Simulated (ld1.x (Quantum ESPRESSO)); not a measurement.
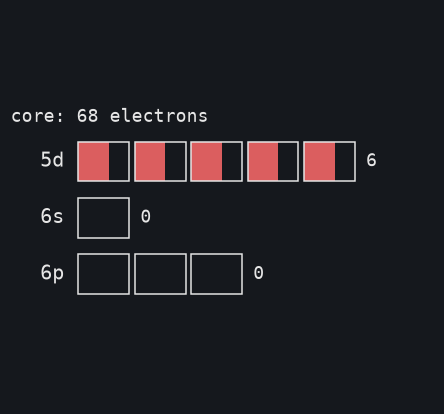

Fig. 1: The valence shells of the reference configuration: a box for each of the 2l + 1 orbitals, shaded by the share of the shell that is filled, with the electron count at the right. The shells are those of the unaltered input.

Run report: Ir, pseudopotential generation

Iridium (Ir, Z = 77), core [Xe] 4f14, reference valence 5d6 6s0 6p0 (an ion of charge +3), valence charge 9. (This line and the method describe the unaltered input from which the odd one was made.) Level asked for: ultrasoft potential, PBEsol, non-relativistic, made with ld1.x (Quantum ESPRESSO) 7.5.

## The input
```
 &input
   title='Ir', zed=77., rel=0, dft='PBESOL', iswitch=3,
   config='[Xe] 4f14 5d6 6s0 6p0',
   nld=3, rlderiv=3.25, eminld=-5.0, emaxld=5.0, deld=0.02
 /
 &inputp
   pseudotype=3, tm=.true., lloc=-1, rcloc=2.60,
   nlcc=.false.,
   which_augfun='PSQ', rmatch_augfun_nc=.true.,
   file_pseudopw='Ir.UPF', file_wfcaegen='ae.wfc', file_wfcncgen='nc.wfc', file_beta='beta', file_chi='chi', file_wfcusgen='us.wfc'
 /
6
6S  1  0   0.00   0.00  1.95  2.35  0.0
6S  1  0   0.00  -1.75  1.95  2.35  0.0
6P  2  1   0.00   0.00  2.55  3.00  0.0
6P  2  1   0.00  -0.70  2.55  3.00  0.0
5D  3  3   6.00   0.00  1.65  2.00  0.0
5D  3  2   0.00  -1.45  1.65  2.00  0.0
 &test
   configts(1)='5d6 6s0 6p0'
 /
```

Run as:
```bash
ld1.x < Ir.in > Ir.out
```

## Output
```
     Program LD1 v.7.5

 %%%%%%%%%%%%%%%%%%%%%%%%%%%%%%%%%%%%%%%%%%%%%%%%%%%%%%%%%%%%%%%%%%%%%%%%%%%%%%
     Error in routine read_psconfig (5):
     ps-label wrong?
 %%%%%%%%%%%%%%%%%%%%%%%%%%%%%%%%%%%%%%%%%%%%%%%%%%%%%%%%%%%%%%%%%%%%%%%%%%%%%%

     stopping ...
```

## What the run reported

- outcome: refused by the program
- hardware: 1 CPU thread, shared host

## Diagnosis

This input holds a deliberate fault: angular momentum of 5D typed wrongly. The generator stopped with the message “read_psconfig: ps-label wrong?”.

Run time: the calculation behind this lasted 0.02 s of wall time on one thread (processor not recorded).
